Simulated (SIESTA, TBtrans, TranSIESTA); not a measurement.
# Green-function transport: two Nb(100) faces with their outer planes 4.3 Å apart

Wanted: T(E) and the current-voltage curve of two Nb(100) faces with their outer planes 4.3 Å apart. The current runs along the third cell vector; the first and last atoms are layers of the leads.

Program: SIESTA 5.4.2, TranSIESTA 5.4.2 and TBtrans 5.4.2. Level of theory: PBE, numerical atomic orbitals (DZP), PseudoDojo norm-conserving files converted to PSML; Green functions with half-infinite leads, in the first sound run; inputs show where later runs differ. Results are calculated unless marked as measured.

## (1) Set-up

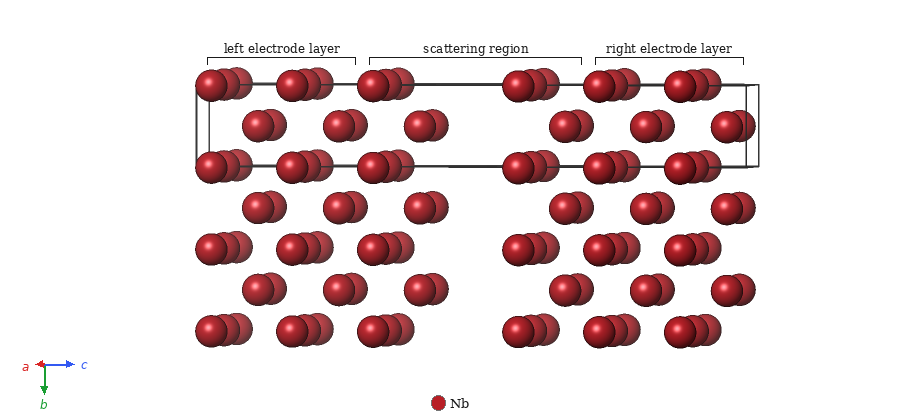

The starting structure, seen from the side, with the c axis across the page (niobium red). 2×3×1 cells are drawn. Some periodic images of atoms are drawn too.

The cell holds 12 atoms: 12 Nb. Cell: a = 3.320 Å, b = 3.320 Å, c = 22.560 Å, α = 90.0°, β = 90.0°, γ = 90.0°. Regions: left electrode layer, 4 atoms (4 Nb); scattering region, 4 atoms (4 Nb); right electrode layer, 4 atoms (4 Nb). The structure's axis is c.

Coordinates:

```
Nb
1.0
     3.32000    0.00000    0.00000
     0.00000    3.32000    0.00000
     0.00000    0.00000   22.56000
Nb
12
Direct
  0.00000 0.00000 0.03679
  0.50000 0.50000 0.11037
  0.00000 0.00000 0.18395
  0.50000 0.50000 0.25754
  0.00000 0.00000 0.33112
  0.50000 0.50000 0.40470
  0.00000 0.00000 0.59530
  0.50000 0.50000 0.66888
  0.00000 0.00000 0.74246
  0.50000 0.50000 0.81605
  0.00000 0.00000 0.88963
  0.50000 0.50000 0.96321
```

## (2) The electrode

First the electrode alone: a periodic run of one principal layer, saved for the self-energies. Its Fermi level is the reference for all that follows.

Input file ELEC.fdf:

```
SystemLabel ELEC
NumberOfAtoms 4
NumberOfSpecies 1
%block ChemicalSpeciesLabel
  1 41 Nb
%endblock ChemicalSpeciesLabel
LatticeConstant 1.0 Ang
%block LatticeVectors
  3.320000 0.000000 0.000000
  0.000000 3.320000 0.000000
  0.000000 0.000000 6.640000
%endblock LatticeVectors
AtomicCoordinatesFormat Ang
%block AtomicCoordinatesAndAtomicSpecies
  0.000000 0.000000 0.830000 1
  1.660000 1.660000 2.490000 1
  0.000000 0.000000 4.150000 1
  1.660000 1.660000 5.810000 1
%endblock AtomicCoordinatesAndAtomicSpecies
XC.Functional GGA
XC.Authors PBE
PAO.BasisSize DZP
PAO.EnergyShift 0.01 Ry
PAO.SplitNorm 0.15
Mesh.Cutoff 300 Ry
ElectronicTemperature 300 K
Spin non-polarized
MaxSCFIterations 200
SCF.MustConverge true
SCF.DM.Tolerance 0.0001
SCF.H.Tolerance 0.001 eV
SCF.Mixer.Method Pulay
SCF.Mixer.Weight 0.05
SCF.Mixer.History 10
WriteMullikenPop 1
%block kgrid.MonkhorstPack
  8 0 0 0.0
  0 8 0 0.0
  0 0 14 0.0
%endblock kgrid.MonkhorstPack
Diag.ParallelOverK true
TS.HS.Save true
TS.DE.Save true
```

Command:

```bash
$ OMP_NUM_THREADS=1 mpirun -n 4 siesta ELEC.fdf > main.lead.out
```

The program printed:

```text
[set-up: chosen lines alone; mixer, timer, moment and ruler lines and repeats of a warning are left out throughout]
                           *  WELCOME TO SIESTA  *
reinit: Reading from file ELEC.fdf
reinit: System Label: ELEC
Semicore shell(s) with  8 electrons included in the valence for Nb
%block PAO.Basis                 # Define Basis set
# WARNING: This information might be incomplete!
Nb                    5                    # Species label, number of l-shells
 n=4   0   1                         # n, l, Nzeta
   3.051
   1.000
 n=5   0   2                         # n, l, Nzeta
   7.969      5.996
   1.000      1.000
 n=4   1   1                         # n, l, Nzeta
   3.497
   1.000
 n=5   1   1                         # n, l, Nzeta
   7.969
   1.000
 n=4   2   2                         # n, l, Nzeta
   6.142      4.248
   1.000      1.000
%endblock PAO.Basis
siesta: System type = bulk
initatomlists: Number of atoms, orbitals, and projectors:      4    76    72
redata: Spin configuration                          = none
redata: Mesh Cutoff                                 =   300.0000 Ry
redata: Max. number of SCF Iter                     =      200
Total number of electrons:    52.000000
siesta: k-grid: Number of k-points = 488
Attempting to read DM from file... Failed...
InitMesh: MESH = 36 x 36 x 72 = 93312
InitMesh: Mesh cutoff (required, used) =   300.000   324.961 Ry
[...]
iscf     Eharris(eV)        E_KS(eV)     FreeEng(eV)     dDmax    Ef(eV) dHmax(eV)
   scf:    1    -6754.070639    -6773.081475    -6773.093481  0.526254 -3.114716  5.686285
   scf:    2    -6774.182425    -6773.636657    -6773.648415  0.037986 -3.201738  5.223705
   scf:    3    -6778.350774    -6776.643032    -6776.654713  0.345090 -4.168446  0.108841
   scf:    4    -6776.640636    -6776.643887    -6776.656097  0.016405 -4.121318  0.179171
   scf:    5    -6776.647323    -6776.646011    -6776.658096  0.006923 -4.192911  0.007949
   scf:    6    -6776.646003    -6776.646008    -6776.658097  0.000390 -4.187787  0.004258
   scf:    7    -6776.646025    -6776.646017    -6776.658099  0.000296 -4.189107  0.000331
mix: Pulay -- inversion failed, > SVD [rank/size] 3 / 6
   scf:    8    -6776.646017    -6776.646017    -6776.658099  0.000004 -4.189087  0.000284
SCF Convergence by DM+H criterion
max |DM_out - DM_in|         :     0.0000039909
max |H_out - H_in|      (eV) :     0.0002842361
SCF cycle converged after 8 iterations
[...]
siesta: E_KS(eV) =            -6776.6460
[...]
Max    0.000000    constrained
[...]
siesta: Final energy (eV):
siesta:  Band Struct. =   -1416.635031
siesta:       Kinetic =    1967.028169
siesta:       Hartree =     814.526539
siesta:         Edftu =       0.000000
siesta:       Eso     =       0.000000
siesta:    Ext. field =       0.000000
siesta:         Exch. =   -1319.480680
siesta:         Corr. =     -99.450600
siesta:     Bulk bias =       0.000000
siesta:   Exch.-corr. =   -1418.931280
siesta:  Ion-electron =   -3940.577686
siesta:       Ion-ion =   -4198.691760
siesta:       Ekinion =       0.000000
siesta: D3 dispersion =       0.000000
siesta:         Total =   -6776.646017
siesta:         Fermi =      -4.189087
[...]
WARNING: BASIS_ENTHALPY and BASIS_HARRIS_ENTHALPY files are deprecated. They will be removed in future releases.
[...]
Mulliken Atomic Populations:
Atom #   charge [q] valence [e]  Species
     1     0.000000   13.000000  Nb
     2    -0.000000   13.000000  Nb
     3     0.000000   13.000000  Nb
     4    -0.000000   13.000000  Nb
--------------------
 Total     0.000000
[...]
Job completed
Job completed
```

It took 13 s on 4 MPI ranks of Arm Neoverse V1, shared host; peak memory 0.72 GiB.

Numbers from this step:

| Property | Result |
| --- | --- |
| free energy | -6776.6581 eV |
| Fermi energy | -4.189 eV |
| orbitals | 76 |
| largest coupling past the next principal layer | 0 eV |

SIESTA lists orbital radii in bohr. The longest on the lead's atoms, 7.97 bohr, is 4.22 Å, so two such orbitals overlap up to 8.43 Å; the nearest atoms of layers two apart are 8.63 Å apart. The projectors of the pseudopotentials let the Hamiltonian reach a little farther than the overlap.

A principal layer may touch only the next one. The stored Hamiltonian has no element past the next layer.

## (3) The junction at zero bias, case first run

This step: PBE, numerical atomic orbitals (DZP), PseudoDojo norm-conserving files converted to PSML; open system by non-equilibrium Green functions (TranSIESTA 5.4.2).

Now the junction itself. A periodic cycle gives a start, then the density is found from Green functions with open boundaries, summed on a complex contour that starts below the deepest valence shell.

Input file DEV.fdf:

```
SystemLabel DEV
NumberOfAtoms 12
NumberOfSpecies 1
%block ChemicalSpeciesLabel
  1 41 Nb
%endblock ChemicalSpeciesLabel
LatticeConstant 1.0 Ang
%block LatticeVectors
  3.320000 0.000000 0.000000
  0.000000 3.320000 0.000000
  0.000000 0.000000 22.560000
%endblock LatticeVectors
AtomicCoordinatesFormat Ang
%block AtomicCoordinatesAndAtomicSpecies
  0.000000 0.000000 0.830000 1
  1.660000 1.660000 2.490000 1
  0.000000 0.000000 4.150000 1
  1.660000 1.660000 5.810000 1
  0.000000 0.000000 7.470000 1
  1.660000 1.660000 9.130000 1
  0.000000 0.000000 13.430000 1
  1.660000 1.660000 15.090000 1
  0.000000 0.000000 16.750000 1
  1.660000 1.660000 18.410000 1
  0.000000 0.000000 20.070000 1
  1.660000 1.660000 21.730000 1
%endblock AtomicCoordinatesAndAtomicSpecies
XC.Functional GGA
XC.Authors PBE
PAO.BasisSize DZP
PAO.EnergyShift 0.01 Ry
PAO.SplitNorm 0.15
Mesh.Cutoff 300 Ry
ElectronicTemperature 300 K
Spin non-polarized
MaxSCFIterations 200
SCF.MustConverge true
SCF.DM.Tolerance 0.002
SCF.H.Tolerance 0.03 eV
TS.SCF.DM.Tolerance 0.0001
TS.SCF.H.Tolerance 2.205e-04 Ry
SCF.Mixer.Method Pulay
SCF.Mixer.Weight 0.05
SCF.Mixer.History 10
WriteMullikenPop 1
%block kgrid.MonkhorstPack
  8 0 0 0.0
  0 8 0 0.0
  0 0 2 0.0
%endblock kgrid.MonkhorstPack
%block TS.Elecs
  Left
  Right
%endblock TS.Elecs
%block TS.Elec.Left
  HS ELEC.TSHS
  DM-init bulk
  chemical-potential Left
  semi-inf-direction -A3
  electrode-position 1
  bulk true
  Eta 0.0001 eV
  Out-of-core true
  tbt.Out-of-core false
%endblock TS.Elec.Left
%block TS.Elec.Right
  HS ELEC.TSHS
  DM-init bulk
  chemical-potential Right
  semi-inf-direction +A3
  electrode-position end -1
  bulk true
  Eta 0.0001 eV
  Out-of-core true
  tbt.Out-of-core false
%endblock TS.Elec.Right
%block TS.ChemPots
  Left
  Right
%endblock TS.ChemPots
%block TS.ChemPot.Left
  mu V/2
  contour.eq
    begin
      C-Left
      T-Left
    end
%endblock TS.ChemPot.Left
%block TS.Contour.C-Left
  part circle
  from -80.0 eV + V/2 to -10 kT + V/2
  points 40
  method g-legendre
%endblock TS.Contour.C-Left
%block TS.Contour.T-Left
  part tail
  from prev to inf
  points 10
  method g-fermi
%endblock TS.Contour.T-Left
%block TS.ChemPot.Right
  mu -V/2
  contour.eq
    begin
      C-Right
      T-Right
    end
%endblock TS.ChemPot.Right
%block TS.Contour.C-Right
  part circle
  from -80.0 eV - V/2 to -10 kT - V/2
  points 40
  method g-legendre
%endblock TS.Contour.C-Right
%block TS.Contour.T-Right
  part tail
  from prev to inf
  points 10
  method g-fermi
%endblock TS.Contour.T-Right
TS.Elecs.Neglect.Principal true
TS.Contours.Eq.Pole 2.5 eV
%block TS.Contours.nEq
  neq
%endblock TS.Contours.nEq
%block TS.Contour.nEq.neq
  part line
  from -|V|/2 - 5 kT to |V|/2 + 5 kT
  delta 0.02 eV
  method mid-rule
%endblock TS.Contour.nEq.neq
Diag.ParallelOverK true
SaveElectrostaticPotential true
DM.UseSaveDM true
SolutionMethod transiesta
TS.Voltage 0 eV
TS.SCF.dQ.Converge false
TS.Contours.nEq.Eta 0.005 eV
```

Command:

```bash
$ OMP_NUM_THREADS=1 mpirun -n 4 siesta DEV.fdf > main.scf0.out
```

The program printed:

```text
[set-up: chosen lines alone; mixer, timer, moment and ruler lines and repeats of a warning are left out throughout]
                           *  WELCOME TO SIESTA  *
reinit: Reading from file DEV.fdf
reinit: System Label: DEV
Semicore shell(s) with  8 electrons included in the valence for Nb
# WARNING: This information might be incomplete!
siesta: System type = bulk
initatomlists: Number of atoms, orbitals, and projectors:     12   228   216
redata: Spin configuration                          = none
redata: Mesh Cutoff                                 =   300.0000 Ry
redata: Max. number of SCF Iter                     =      200
Total number of electrons:   156.000000
siesta: k-grid: Number of k-points = 77
Electrode: Left has very few k-points in the semi-infinite direction, at least 20 is recommended.
ts: Voltage                                         =    0.0000 Volts
ts: Electronic temperature                          =  300.000000 K
ts: Solution method                                 =    BTD
ts:           >> Electrodes <<
ts: >> Left
ts:   Semi-infinite direction for electrode         = negative wrt. E3
ts:   Chemical shift                                =    0.000000 eV
ts:   Electronic temperature                        =  300.000000 K
ts:   Bulk H, S in electrode region                 =    T
ts: >> Right
ts:   Semi-infinite direction for electrode         = positive wrt. E3
ts:   Chemical shift                                =    0.000000 eV
ts:   Electronic temperature                        =  300.000000 K
ts:   Bulk H, S in electrode region                 =    T
ts:            >> Residual contour <<
ts:    Number of poles                              =   16
ts:          >> Equilibrium contour <<
 Left principal cell is perfect!
 Right principal cell is perfect!
Attempting to read DM, EDM from TSDE file... Failed...
Attempting to read DM from file... Failed...
transiesta: Initialization run using siesta
InitMesh: MESH = 36 x 36 x 240 = 311040
InitMesh: Mesh cutoff (required, used) =   300.000   312.785 Ry
[...]
iscf     Eharris(eV)        E_KS(eV)     FreeEng(eV)     dDmax    Ef(eV) dHmax(eV)
   scf:    1   -20056.063068   -20246.191360   -20246.214838  0.601839 -2.903632 97.272577
   scf:    2   -14138.904818   -18477.165684   -18477.193131  1.047009 -4.754379488.463732
   scf:    3   -20292.968470   -20316.112678   -20316.140965  0.891364 -3.129246 12.230032
   scf:    4   -20314.451650   -20315.898318   -20315.923086  0.072733 -3.201314 22.892727
   scf:    5   -20326.015894   -20321.660227   -20321.679849  0.154425 -3.526918  9.504692
   scf:    6   -20325.769894   -20325.514404   -20325.557676  0.252673 -4.120534  8.516696
   scf:    7   -20277.438199   -20312.130535   -20312.156293  0.090090 -4.107140 41.739945
   scf:    8   -20279.828836   -20318.130358   -20318.186387  0.115753 -4.328431 31.596830
   scf:    9   -20134.087546   -20244.831348   -20244.893134  0.124112 -4.409154 99.080303
   scf:   10   -20341.044282   -20300.797771   -20300.856791  0.086233 -4.395656 56.847791
   scf:   11   -20329.089632   -20316.904708   -20316.960827  0.045795 -4.390956 35.324633
   scf:   12   -20323.055077   -20320.148606   -20320.202829  0.012707 -4.386703 29.036875
   scf:   13   -20328.630042   -20326.254931   -20326.299633  0.032827 -4.345834  7.087979
   scf:   14   -20326.290580   -20326.590001   -20326.630554  0.013209 -4.325803  2.169805
   scf:   15   -20326.604489   -20326.597484   -20326.638140  0.001226 -4.331204  1.987630
   scf:   16   -20325.077697   -20326.186357   -20326.231439  0.014235 -4.350258  7.558684
   scf:   17   -20326.213400   -20326.200112   -20326.245143  0.003810 -4.364406  7.437838
   scf:   18   -20326.338819   -20326.271039   -20326.315709  0.001101 -4.367121  6.802595
   scf:   19   -20326.728533   -20326.546159   -20326.589123  0.005060 -4.362728  3.317778
   scf:   20   -20326.652469   -20326.633052   -20326.674610  0.004369 -4.360435  0.349194
   scf:   21   -20326.609103   -20326.627956   -20326.668904  0.002405 -4.359874  0.962619
   scf:   22   -20326.630467   -20326.634251   -20326.675710  0.001670 -4.364384  0.186237
   scf:   23   -20326.634737   -20326.634519   -20326.675937  0.000888 -4.365362  0.151574
   scf:   24   -20326.634864   -20326.634852   -20326.676150  0.000790 -4.364996  0.053614
[... further lines left out ...]
ts-q:    50.258    50.250     1.782    50.250     1.781  0.713E-01
ts-scf:   17   -25915.736054   -25916.138705   -25916.138705  0.005854 -4.366398  0.995079
ts-q:    50.242    50.250     1.777    50.250     1.776  0.456E-01
ts-scf:   18   -25915.388914   -25915.764740   -25915.764740  0.002085 -4.366398  0.705513
ts-q:    50.225    50.250     1.772    50.250     1.773  0.200E-01
ts-scf:   19   -25914.915312   -25915.343287   -25915.343287  0.002246 -4.366398  0.363515
ts-q:    50.190    50.250     1.767    50.250     1.767 -0.264E-01
ts-scf:   20   -25914.290052   -25914.831808   -25914.831808  0.003957 -4.366398  0.256566
ts-q:    50.228    50.250     1.775    50.250     1.775  0.282E-01
ts-scf:   21   -25916.069558   -25915.450511   -25915.450511  0.004024 -4.366398  0.455016
ts-q:    50.201    50.250     1.770    50.250     1.770 -0.962E-02
ts-scf:   22   -25914.619485   -25915.044628   -25915.044628  0.003111 -4.366398  0.035911
ts-q:    50.202    50.250     1.770    50.250     1.770 -0.803E-02
ts-scf:   23   -25915.107525   -25915.075759   -25915.075759  0.000443 -4.366398  0.013789
ts-q:    50.203    50.250     1.770    50.250     1.770 -0.617E-02
ts-scf:   24   -25915.174295   -25915.124668   -25915.124668  0.000589 -4.366398  0.014302
ts-q:    50.202    50.250     1.770    50.250     1.770 -0.756E-02
ts-scf:   25   -25915.111726   -25915.118480   -25915.118480  0.000582 -4.366398  0.011032
ts-q:    50.203    50.250     1.770    50.250     1.770 -0.609E-02
ts-scf:   26   -25915.140746   -25915.129327   -25915.129327  0.000163 -4.366398  0.011278
ts-q:    50.202    50.250     1.770    50.250     1.770 -0.682E-02
ts-scf:   27   -25915.096119   -25915.112868   -25915.112868  0.000090 -4.366398  0.004249
ts-q:    50.202    50.250     1.770    50.250     1.770 -0.701E-02
ts-scf:   28   -25915.096031   -25915.104488   -25915.104488  0.000096 -4.366398  0.002155
SCF Convergence by DM+H criterion
max |DM_out - DM_in|         :     0.0000960103
max |H_out - H_in|      (eV) :     0.0021550159
     Q(TS) - Q(dev)          :    -0.0070133084
SCF cycle converged after 28 iterations
[...]
siesta: E_KS(eV) =           -20327.6088
[...]
Max    1.167772    constrained
[...]
Max    0.839933    constrained
[...]
transiesta: Charge distribution, target =    156.00000
Total charge                  [Q]  :    155.99299
Device                        [D]  :     50.20226
Left                          [E1] :    50.25029
Left                 / device [C1] :     1.77022
Right                         [E2] :    50.25029
Right                / device [C2] :     1.77022
Other                         [O]  :      1.74971
Excess charge                [dQ]  : -7.01331E-03
[...]
siesta: Final energy (eV):
siesta:  Band Struct. =   -4296.119984
siesta:       Kinetic =    5886.759222
siesta:       Hartree =    7495.992655
siesta:         Edftu =       0.000000
siesta:       Eso     =       0.000000
siesta:    Ext. field =       0.000000
siesta:         Exch. =   -3952.698561
siesta:         Corr. =    -296.777426
siesta:     Bulk bias =       0.000000
siesta:   Exch.-corr. =   -4249.475988
siesta:  Ion-electron =  -21968.184264
siesta:       Ion-ion =   -7492.700455
siesta:       Ekinion =       0.000000
siesta: D3 dispersion =       0.000000
siesta:         Total =  -20327.608830
ts:         E-dN  =       0.000000
ts:     Band Stru =   -1474.858498
ts:       Kinetic =    1970.611877
ts:      Ion-elec =  -23639.532577
ts:         Total =  -25915.104488
siesta:         Fermi =      -4.366398
siesta: Atomic forces (eV/Ang):
siesta:      1   -0.000000   -0.000000    0.000347
siesta:      2   -0.000001    0.000000   -0.115691
siesta:      3   -0.000009    0.000028   -0.027104
siesta:      4    0.000011   -0.000023    1.167772
siesta:      5   -0.000000   -0.000006    0.011871
siesta:      6   -0.000000    0.000001   -0.839731
siesta:      7   -0.000000    0.000001    0.839933
siesta:      8   -0.000000   -0.000006   -0.011962
siesta:      9    0.000011   -0.000023   -1.167708
siesta:     10   -0.000009    0.000028    0.027014
siesta:     11   -0.000001    0.000000    0.115665
siesta:     12   -0.000000   -0.000000   -0.000404
siesta: ----------------------------------------
siesta:    Tot   -0.000000    0.000000    0.000000
[...]
WARNING: BASIS_ENTHALPY and BASIS_HARRIS_ENTHALPY files are deprecated. They will be removed in future releases.
[...]
Mulliken Atomic Populations:
Atom #   charge [q] valence [e]  Species
     1     0.000039   12.999961  Nb
     2     0.001348   12.998652  Nb
     3     0.000372   12.999628  Nb
     4    -0.012013   13.012013  Nb
     5    -0.113402   13.113402  Nb
     6     0.127157   12.872843  Nb
     7     0.127163   12.872837  Nb
     8    -0.113393   13.113393  Nb
     9    -0.012014   13.012014  Nb
    10     0.000372   12.999628  Nb
    11     0.001348   12.998652  Nb
    12     0.000039   12.999961  Nb
--------------------
 Total     0.007013
[...]
Job completed
Job completed
```

Wall time 2.8 min (4 MPI ranks); peak memory 0.96 GiB.

This step gave:

```yaml
orbitals: 228
excess_charge_of_the_open_region: -0.00701 e
```

The potential energy less E_F, planar mean oscillates, so the rows of the table below give means over windows of 1.69 Å about each position, cut where the curve ends. Its maxima inside the range that stand out by 2 % of the span (Å: eV): 1.7: -6.14, 3.3: -6.15, 5.0: -6.12, 6.7: -6.16, 8.3: -6.24, 11.3: 3.67, 14.3: -6.24, 15.9: -6.16, 17.6: -6.12, 19.3: -6.15, 20.9: -6.14. Its minima: 0.8: -24.1, 2.4: -23.9, 4.1: -24.1, 5.8: -24.1, 7.4: -23.9, 9.1: -24.5, 13.4: -24.5, 15.1: -23.9, 16.7: -24.1, 18.4: -24.1, 20.1: -23.9, 21.7: -24.1.

Electrostatic, planar mean. Potential energy less E_F, planar mean against z; means over each step:

| z (Å) | potential energy less E_F, planar mean (eV) |
| --- | --- |
| 0.84 | -14.0 |
| 2.54 | -14.1 |
| 4.23 | -14.1 |
| 5.92 | -14.1 |
| 7.61 | -14.1 |
| 9.30 | -13.3 |
| 10.99 | 2.82 |
| 12.68 | -7.38 |
| 14.37 | -14.5 |
| 16.05 | -14.3 |
| 17.75 | -14.3 |
| 19.44 | -14.3 |
| 21.12 | -14.3 |

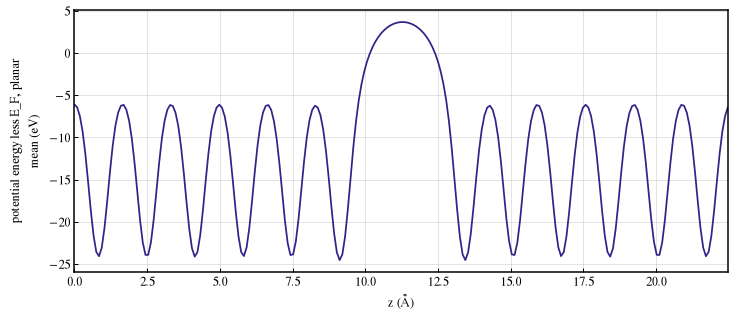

Potential energy less E_F, planar mean, plotted against z.

The open region is not held to a fixed charge; it ends 0.0070 electron under neutrality, which is small.

[end of part 1 of 2]

[Logs are printed without paths, hosts, clocks, repeated set-up lines and the standing remarks that a program may print on its own settings, such as how far it seeks lower states.]

[Hosts, paths, dates, database ids (printed as entryN), source tags and the programs' standing remarks are cut or masked in the printed files.]

[The hand estimate by Mott's formula is printed only where it lies within 25 % of the full integral.]
